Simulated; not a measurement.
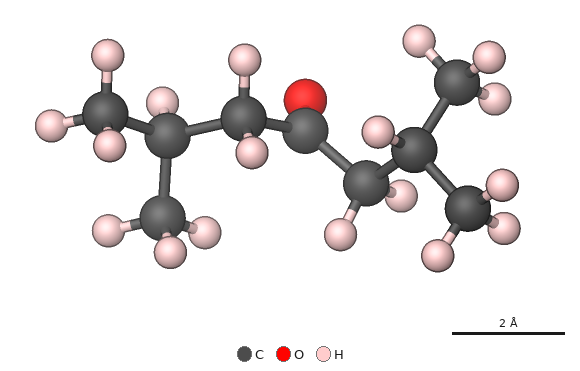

This is the input geometry for a relaxation of C9H18O (coarse preliminary run). The picture is a ball-and-stick view, seen face on.

The start comes from a force field.

Theory: RKS PBE-D4/def2-SVP.

Input file:
```yaml
crystal:
  periodic: [false, false, false]
  atoms:
    - {symbol: C, position_ang: [-0.972460, -2.456280, -1.157290]}
    - {symbol: C, position_ang: [-1.802830, -1.644490, -0.166330]}
    - {symbol: C, position_ang: [-2.329210, -2.538820, 0.951780]}
    - {symbol: C, position_ang: [-0.959810, -0.499840, 0.417450]}
    - {symbol: C, position_ang: [-0.577240, 0.489410, -0.664590]}
    - {symbol: O, position_ang: [-1.403540, 1.019000, -1.365740]}
    - {symbol: C, position_ang: [0.903090, 0.761130, -0.806790]}
    - {symbol: C, position_ang: [1.455100, 1.556180, 0.388370]}
    - {symbol: C, position_ang: [0.842550, 2.953330, 0.423750]}
    - {symbol: C, position_ang: [2.976960, 1.640130, 0.298850]}
    - {symbol: H, position_ang: [-1.558880, -3.279660, -1.558020]}
    - {symbol: H, position_ang: [-0.091510, -2.870400, -0.669310]}
    - {symbol: H, position_ang: [-0.649430, -1.831990, -1.987290]}
    - {symbol: H, position_ang: [-2.648740, -1.199180, -0.699420]}
    - {symbol: H, position_ang: [-2.934860, -3.342450, 0.539720]}
    - {symbol: H, position_ang: [-2.943140, -1.970170, 1.646370]}
    - {symbol: H, position_ang: [-1.503480, -2.981970, 1.505360]}
    - {symbol: H, position_ang: [-1.560330, 0.034190, 1.158180]}
    - {symbol: H, position_ang: [-0.074770, -0.904150, 0.909000]}
    - {symbol: H, position_ang: [1.425610, -0.195270, -0.876900]}
    - {symbol: H, position_ang: [1.072990, 1.327420, -1.724580]}
    - {symbol: H, position_ang: [1.190090, 1.033760, 1.314110]}
    - {symbol: H, position_ang: [-0.242390, 2.897920, 0.468410]}
    - {symbol: H, position_ang: [1.117070, 3.509340, -0.469880]}
    - {symbol: H, position_ang: [1.196660, 3.502920, 1.293080]}
    - {symbol: H, position_ang: [3.276870, 2.137200, -0.621000]}
    - {symbol: H, position_ang: [3.421490, 0.647330, 0.313940]}
    - {symbol: H, position_ang: [3.374160, 2.205400, 1.138760]}
basis:
  gaussian: {orbitals: def2-SVP}
hamiltonian: {xc: pbe, dispersion: d4}
relax: {f_tol: 0.03, max_steps: 200}
```

Launched with:
```bash
dft run in.yaml --threads 4 --pin off --events-out ev --progress --plain --max-ram 66560MiB --backend cuda --devices 0, --max-vram 37GiB
```

> Predict the outcome.

After 16 accepted moves (17 points after the start) the energy has fallen by 21.9 kJ/mol. Largest force component: 1.1 eV/Å at the start, 0.029 eV/Å at the end. The line search rejected the trial step at point 11 of the run, counted from 0. The largest move after the best rigid fit is that of O6, 1.01 Å. By element the largest moves are O 1.01 Å, H 0.92 Å, C 0.67 Å. Among the contacts that change: C10–H26 1.088 → 1.111 Å, C4–H18 1.093 → 1.115 Å, C8–H22 1.096 → 1.114 Å, C5–O6 1.206 → 1.223 Å. Among the angles between lasting bonds that change: H18–C4–H19 108.8° → 104.5°, C2–C4–C5 110.7° → 114.8°, C5–C7–C8 111.8° → 115.1°. Among other motions, groups turn about C4–C5 by about 45°. The run took about 30 s of wall time on a shared GPU.

Final geometry:

```xyz
28

C    -1.5500   -2.6510   -1.2547
C    -1.8065   -1.5997   -0.1670
C    -2.3663   -2.2389    1.1089
C    -0.5396   -0.7890    0.1368
C    -0.0961    0.1510   -0.9815
O    -0.8239    0.4130   -1.9283
C     1.2943    0.7638   -0.8570
C     1.5370    1.5800    0.4323
C     0.5338    2.7340    0.5565
C     2.9822    2.0907    0.4778
H    -2.4757   -3.2147   -1.4905
H    -0.7868   -3.3882   -0.9230
H    -1.1956   -2.1791   -2.1916
H    -2.5541   -0.8793   -0.5658
H    -3.2999   -2.8004    0.9000
H    -2.5967   -1.4779    1.8832
H    -1.6405   -2.9556    1.5504
H    -0.7009   -0.1500    1.0363
H     0.3097   -1.4545    0.4155
H     2.0356   -0.0658   -0.9055
H     1.4485    1.4035   -1.7507
H     1.3942    0.8990    1.3021
H    -0.5167    2.3773    0.5586
H     0.6384    3.4393   -0.2950
H     0.6966    3.3077    1.4915
H     3.1882    2.7703   -0.3763
H     3.7121    1.2571    0.4260
H     3.1789    2.6573    1.4110
```

After the run, drawn alike:

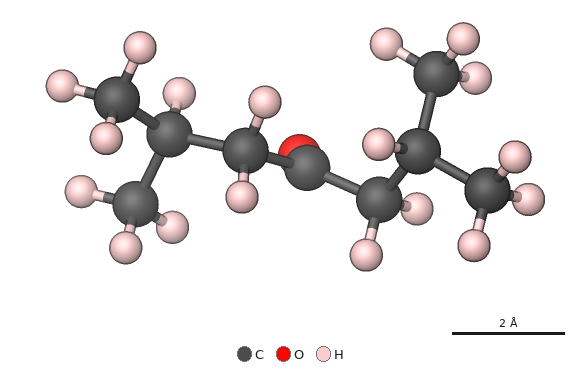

Hardware used: one NVIDIA H100 GPU, with 4 threads of AMD EPYC 7R13. The host and GPU were shared with other jobs. The program was a development build.
